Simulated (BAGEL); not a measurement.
**C2HN (SMILES C#C[N]): a chain of runs**

Wanted: a structure relaxation (UHF/def2-TZVP), then a geometry optimisation (UHF/def2-TZVP), then a geometry optimisation (UHF/def2-TZVP), then a geometry optimisation (UHF/def2-TZVP), then a geometry optimisation (UHF/def2-TZVP), then a geometry optimisation (UHF/def2-TZVP), then a geometry optimisation (UHF/def2-TZVP) of C2HN. The setting varied is the integral approximation. 

Program for the calculation: BAGEL 1.2.2.

4 further runs of the same task are left out: 4 set aside as unsound or not needed.

## Step 1: The system as given

C2HN: 4 atoms, total charge 0, spin state triplet. As SMILES, `C#C[N]`. Geometry: relaxed at GFN2-xTB. The run starts from this shape.

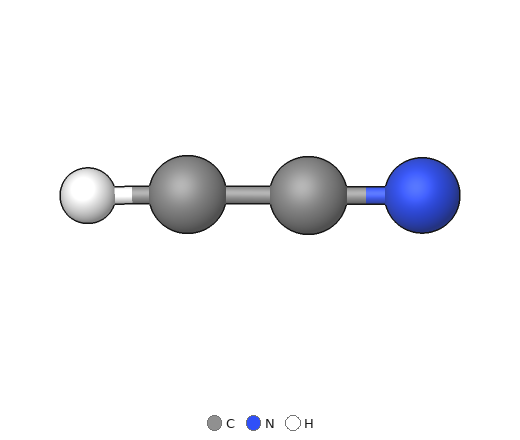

Viewed from a chosen angle; carbon grey, nitrogen blue, hydrogen white.

## Step 2: A geometry optimisation at UHF/def2-TZVP (density fitting, property bond length) (run 1)

Contents of input.json:

```json
{ "bagel": [

{
  "title": "molecule",
  "basis": "def2-tzvp.json",
  "df_basis": "svp",
  "angstrom": true,
  "geometry": [
    { "atom": "C", "xyz": [      -0.395460,       0.475640,      -0.264250 ] },
    { "atom": "C", "xyz": [       0.356060,      -0.419630,       0.235850 ] },
    { "atom": "N", "xyz": [       1.073050,      -1.260060,       0.699440 ] },
    { "atom": "H", "xyz": [      -1.033650,       1.204050,      -0.671050 ] }
  ]
},

{
  "title": "optimize",
  "redundant": true,
  "maxiter": 40,
  "method": [
    {
      "title": "uhf",
      "nopen": 2
    }
  ]
}

]}
```

The basis set def2-TZVP is read from a file made from the Basis Set Exchange's data (not shown).

Command:

```sh
$ BAGEL_NUM_THREADS=1 BAGEL input.json > input.out
```

Output:

```text
* using 1 threads per process

  ===============================================================
  ===============================================================

  *** Geometry ***

  { "atom" : "C", "xyz" : [     -0.747311,      0.898829,     -0.499360 ] },
  { "atom" : "C", "xyz" : [      0.672856,     -0.792986,      0.445692 ] },
  { "atom" : "N", "xyz" : [      2.027771,     -2.381168,      1.321750 ] },
  { "atom" : "H", "xyz" : [     -1.953315,      2.275325,     -1.268101 ] },

  Number of auxiliary basis functions:       47

  Since a DF basis is specified, we compute 2- and 3-index integrals:
    o Being stored without compression. Storage requirement is 0.004 GB

  Number of basis functions:       99
  Number of electrons      :       20

    * METHOD: MOLECULE                             0.04

    o Connectivitiy analysis
       bond:       0     1     bond length    2.4025 bohr
       bond:       0     3     bond length    1.9850 bohr
       bond:       1     2     bond length    2.2640 bohr
      Redundant internal coordinate generated (dim = 6)
    * Use approximate Hessian for optimization
    o Connectivitiy analysis
       bond:       0     1     bond length    2.4025 bohr
       bond:       0     3     bond length    1.9850 bohr
       bond:       1     2     bond length    2.2640 bohr
      Redundant internal coordinate generated (dim = 6)

  *** Open-shell HF ***

  === Nuclear Repulsion ===
    47.9786139174

      * DIIS with orbital gradients will be used.

  === UHF iteration (def2-tzvp.json) ===
      0       -131.47071659          0.03094796           0.02
      1       -131.55227808          0.02121980           0.03
      2       -131.57723053          0.01555717           0.03
      3       -131.59881728          0.00162551           0.03
      4       -131.60219345          0.00074705           0.03
      5       -131.60378251          0.00048468           0.02
      6       -131.60482497          0.00030634           0.03
      7       -131.60507534          0.00014105           0.03
      8       -131.60508970          0.00005012           0.03
      9       -131.60509480          0.00001486           0.02
     10       -131.60509527          0.00000379           0.02
     11       -131.60509531          0.00000140           0.02
     12       -131.60509531          0.00000034           0.03
     13       -131.60509531          0.00000013           0.02
     14       -131.60509531          0.00000005           0.02
     15       -131.60509531          0.00000003           0.02
     16       -131.60509531          0.00000001           0.02
     17       -131.60509531          0.00000001           0.02
    * SCF iteration converged.

    * S^2 (UHF) is 2.2306

    * Permanent dipole moment:
           (    0.813203,    -0.946050,     0.525116) a.u.

  * Gradient computed with                              0.42

  === Convergence status ===

                         Maximum     Tolerance   Converged?
  * Gradient            0.053421      0.000300           No
  * Displacement        0.047671      0.001200           No
  * Energy change    -131.605095      0.000001           No

  *** Geometry optimization started ***
     iter         energy               grad rms       time

      1       -131.60509531          0.02717220        0.93
      2       -131.60853467          0.00215516        1.04
      3       -131.60855203          0.00124431        1.06
      4       -131.60856351          0.00067515        1.07
      5       -131.60857176          0.00054306        1.19
      6       -131.60857297          0.00022657        1.14
      7       -131.60857336          0.00013065        1.21

  *** Geometry ***

  { "atom" : "C", "xyz" : [     -0.784303,      0.942729,     -0.523775 ] },
  { "atom" : "C", "xyz" : [      0.683244,     -0.800710,      0.447028 ] },
  { "atom" : "N", "xyz" : [      2.050120,     -2.420914,      1.345703 ] },
  { "atom" : "H", "xyz" : [     -1.950140,      2.336490,     -1.297291 ] },

    * METHOD: OPTIMIZE                             7.63

  ===============================================================
```

It took 8.1 s on 1 thread of Intel Xeon at 2.50GHz (Skylake/Cascade Lake), shared host; peak memory 0.081 GiB.

Step by step:

```
step  energy from the first frame kept (eV)  largest force (eV/Å)
   0                                 0.0000                3.9972
   1                                -0.0936                0.2466
   2                                -0.0941                0.1398
   3                                -0.0944                0.0776
   4                                -0.0946                0.0618
   5                                -0.0946                0.0241
   6                                -0.0946                0.0165
```

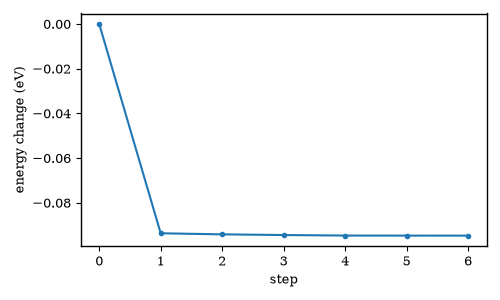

Energy along the run.

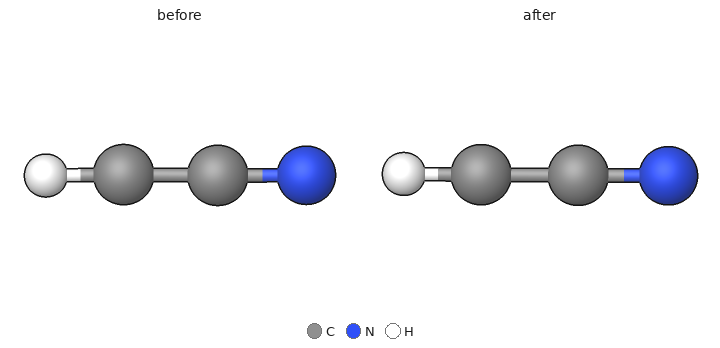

Before and after, at one scale.

After the run. Bond lengths: C1–C2 1.311 Å, C2–N3 1.218 Å, C1–H4 1.045 Å. Angles: C1–C2–N3 179.9°, C2–C1–H4 179.8°.

## Step 3: A structure relaxation at UHF/def2-TZVP (density fitting with svp-jkfit, property bond length) (run 2)

Contents of input.json:

```json
{ "bagel" : [

{
  "title" : "molecule",
  "basis" : "def2-tzvp.json",
  "df_basis" : "svp-jkfit",
  "angstrom" : true,
  "geometry" : [
    { "atom" : "C", "xyz" : [      -0.395460,       0.475640,      -0.264250 ] },
    { "atom" : "C", "xyz" : [       0.356060,      -0.419630,       0.235850 ] },
    { "atom" : "N", "xyz" : [       1.073050,      -1.260060,       0.699440 ] },
    { "atom" : "H", "xyz" : [      -1.033650,       1.204050,      -0.671050 ] }
  ]
},

{
  "title" : "optimize",
  "redundant" : true,
  "maxiter" : 40,
  "method" : [
    { "title" : "uhf", "nopen" : 2 }
  ]
}

]}
```

The basis set def2-TZVP is read from a file made from the Basis Set Exchange's data (not shown).

Command:

```sh
$ BAGEL_NUM_THREADS=1 BAGEL input.json > input.out
```

Output:

```text
* using 1 threads per process

  ===============================================================
  ===============================================================

  *** Geometry ***

  { "atom" : "C", "xyz" : [     -0.747311,      0.898829,     -0.499360 ] },
  { "atom" : "C", "xyz" : [      0.672856,     -0.792986,      0.445692 ] },
  { "atom" : "N", "xyz" : [      2.027771,     -2.381168,      1.321750 ] },
  { "atom" : "H", "xyz" : [     -1.953315,      2.275325,     -1.268101 ] },

  Number of auxiliary basis functions:      245

  Since a DF basis is specified, we compute 2- and 3-index integrals:
    o Being stored without compression. Storage requirement is 0.019 GB

  Number of basis functions:       99
  Number of electrons      :       20

    * METHOD: MOLECULE                             0.17

    o Connectivitiy analysis
       bond:       0     1     bond length    2.4025 bohr
       bond:       0     3     bond length    1.9850 bohr
       bond:       1     2     bond length    2.2640 bohr
      Redundant internal coordinate generated (dim = 6)
    * Use approximate Hessian for optimization
    o Connectivitiy analysis
       bond:       0     1     bond length    2.4025 bohr
       bond:       0     3     bond length    1.9850 bohr
       bond:       1     2     bond length    2.2640 bohr
      Redundant internal coordinate generated (dim = 6)

  *** Open-shell HF ***

  === Nuclear Repulsion ===
    47.9786139174

      * DIIS with orbital gradients will be used.

  === UHF iteration (def2-tzvp.json) ===
      0       -130.57728680          0.03014298           0.10
      1       -130.65482946          0.02357581           0.10
      2       -130.67982624          0.01968441           0.10
[... 14 lines of this table left out ...]
     17       -130.72544235          0.00000001           0.08
    * SCF iteration converged.

    * S^2 (UHF) is 2.3408

    * Permanent dipole moment:
           (    0.756652,    -0.881200,     0.489269) a.u.

  * Gradient computed with                              2.27

  === Convergence status ===

                         Maximum     Tolerance   Converged?
  * Gradient            0.011651      0.000300           No
  * Displacement        0.015988      0.001200           No
  * Energy change    -130.725442      0.000001           No

  *** Geometry optimization started ***
     iter         energy               grad rms       time

      1       -130.72544235          0.00619535        4.00
      2       -130.72579967          0.00113571        3.80
      3       -130.72581831          0.00060984        3.11
[... 18 lines of this table left out ...]
     22       -130.72781348          0.00000737        3.63

  *** Geometry ***

  { "atom" : "C", "xyz" : [     -0.785337,      0.943957,     -0.524458 ] },
  { "atom" : "C", "xyz" : [      0.672835,     -0.813322,      0.470092 ] },
  { "atom" : "N", "xyz" : [      2.143664,     -2.350584,      1.191380 ] },
  { "atom" : "H", "xyz" : [     -2.536283,      1.912489,     -0.351324 ] },

    * METHOD: OPTIMIZE                            82.45

  ===============================================================
```

Run time: 83 s. Hardware: 1 thread of Intel Xeon at 2.50GHz (Skylake/Cascade Lake), shared host; peak memory 0.13 GiB.

The path in brief:

```
step  energy from the first frame kept (eV)  largest force (eV/Å)
   0                                 0.0000                0.8535
   1                                -0.0097                0.1541
   2                                -0.0102                0.0682
   3                                -0.0103                0.0199
   4                                -0.0103                0.0239
   5                                -0.0105                0.0665
   6                                -0.0111                0.1614
   7                                -0.0082                0.1480
   8                                 0.0048                0.7207
   9                                -0.0097                1.5974
  10                                -0.0108                1.9812
  11                                -0.0568                0.8058
  12                                -0.0641                0.1323
  13                                -0.0643                0.0670
  14                                -0.0644                0.0406
  15                                -0.0644                0.0355
  16                                -0.0644                0.0417
  17                                -0.0644                0.0271
  18                                -0.0645                0.0268
  19                                -0.0645                0.0268
  20                                -0.0645                0.0240
  21                                -0.0645                0.0008
```

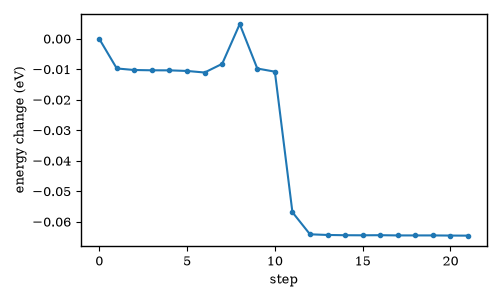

Energy along the run.

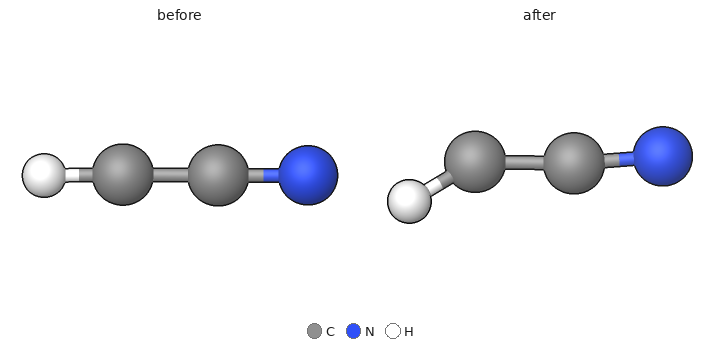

Before and after, at one scale.

After the run. Bond lengths: C1–C2 1.318 Å, C2–N3 1.189 Å, C1–H4 1.063 Å. Angles: C1–C2–N3 173.9°, C2–C1–H4 144.7°.

Runs 3 to 4 aren't shown in full; the table further down has their settings and results.

## Step 4: A structure relaxation at UHF/def2-TZVP (density fitting with cc-pvtz-jkfit, property bond length) (run 5)

Changes to input.json since step 3:

```diff
@@ -5,3 +5,3 @@
   "basis" : "def2-tzvp.json",
-  "df_basis" : "svp-jkfit",
+  "df_basis" : "cc-pvtz-jkfit",
   "angstrom" : true,
```

The basis set def2-TZVP is read from a file made from the Basis Set Exchange's data (not shown).

Command:

```sh
$ BAGEL_NUM_THREADS=1 BAGEL input.json > input.out
```

Output:

```text
* using 1 threads per process

  ===============================================================
  ===============================================================

  *** Geometry ***

  { "atom" : "C", "xyz" : [     -0.747311,      0.898829,     -0.499360 ] },
  { "atom" : "C", "xyz" : [      0.672856,     -0.792986,      0.445692 ] },
  { "atom" : "N", "xyz" : [      2.027771,     -2.381168,      1.321750 ] },
  { "atom" : "H", "xyz" : [     -1.953315,      2.275325,     -1.268101 ] },

  Number of auxiliary basis functions:      267

  Since a DF basis is specified, we compute 2- and 3-index integrals:
    o Being stored without compression. Storage requirement is 0.021 GB

  Number of basis functions:       99
  Number of electrons      :       20

    * METHOD: MOLECULE                             0.17

    o Connectivitiy analysis
       bond:       0     1     bond length    2.4025 bohr
       bond:       0     3     bond length    1.9850 bohr
       bond:       1     2     bond length    2.2640 bohr
      Redundant internal coordinate generated (dim = 6)
    * Use approximate Hessian for optimization
    o Connectivitiy analysis
       bond:       0     1     bond length    2.4025 bohr
       bond:       0     3     bond length    1.9850 bohr
       bond:       1     2     bond length    2.2640 bohr
      Redundant internal coordinate generated (dim = 6)

  *** Open-shell HF ***

  === Nuclear Repulsion ===
    47.9786139174

      * DIIS with orbital gradients will be used.

  === UHF iteration (def2-tzvp.json) ===
      0       -130.57669996          0.03023397           0.11
      1       -130.65432263          0.02369029           0.13
      2       -130.67942620          0.01978517           0.13
[... 14 lines of this table left out ...]
     17       -130.72538675          0.00000001           0.10
    * SCF iteration converged.

    * S^2 (UHF) is 2.3409

    * Permanent dipole moment:
           (    0.756608,    -0.881149,     0.489241) a.u.

  * Gradient computed with                              1.86

  === Convergence status ===

                         Maximum     Tolerance   Converged?
  * Gradient            0.011725      0.000300           No
  * Displacement        0.016067      0.001200           No
  * Energy change    -130.725387      0.000001           No

  *** Geometry optimization started ***
     iter         energy               grad rms       time

      1       -130.72538675          0.00622679        3.91
      2       -130.72574729          0.00113696        3.43
      3       -130.72576600          0.00060973        3.25
[... 15 lines of this table left out ...]
     19       -130.72775965          0.00010355        3.13

  *** Geometry ***

  { "atom" : "C", "xyz" : [     -0.785411,      0.944045,     -0.524507 ] },
  { "atom" : "C", "xyz" : [      0.672704,     -0.813347,      0.470222 ] },
  { "atom" : "N", "xyz" : [      2.152678,     -2.335378,      1.205363 ] },
  { "atom" : "H", "xyz" : [     -2.598156,      1.805671,     -0.449691 ] },

    * METHOD: OPTIMIZE                            66.79

  ===============================================================
```

Wall time 68 s (1 thread of Intel Xeon at 2.50GHz (Skylake/Cascade Lake), shared host); peak memory 0.13 GiB.

Step by step:

```
step  energy from the first frame kept (eV)  largest force (eV/Å)
   0                                 0.0000                0.8589
   1                                -0.0098                0.1545
   2                                -0.0103                0.0685
   3                                -0.0104                0.0200
   4                                -0.0104                0.0239
   5                                -0.0106                0.0668
   6                                -0.0112                0.1684
   7                                -0.0080                0.1553
   8                                 0.0081                0.7511
   9                                -0.0099                1.5553
  10                                -0.0071                1.9521
  11                                -0.0547                0.9366
  12                                -0.0642                0.1130
  13                                -0.0644                0.0492
  14                                -0.0645                0.0396
  15                                -0.0645                0.0384
  16                                -0.0619                0.3007
  17                                -0.0645                0.0279
  18                                -0.0646                0.0153
```

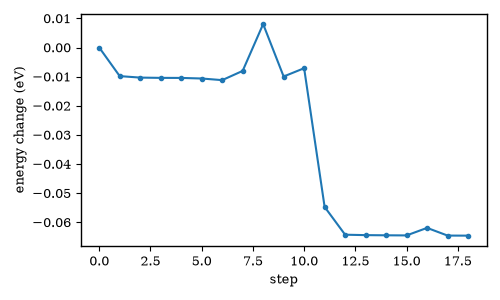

Energy along the run.

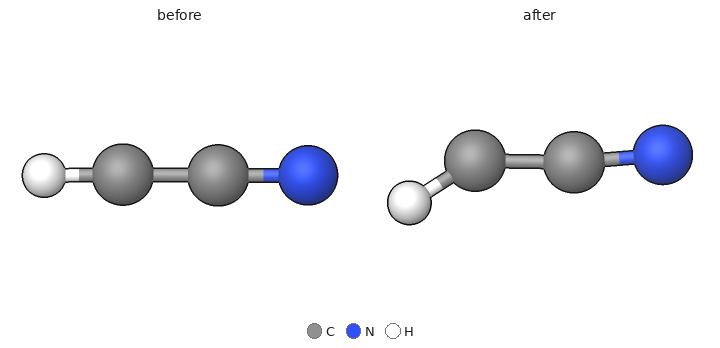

Before and after, at one scale.

After the run. Bond lengths: C1–C2 1.318 Å, C2–N3 1.189 Å, C1–H4 1.063 Å. Angles: C1–C2–N3 173.9°, C2–C1–H4 144.7°.

Run 6 isn't shown in full; the table further down has it.

(Part 1 of 2 ends here.)
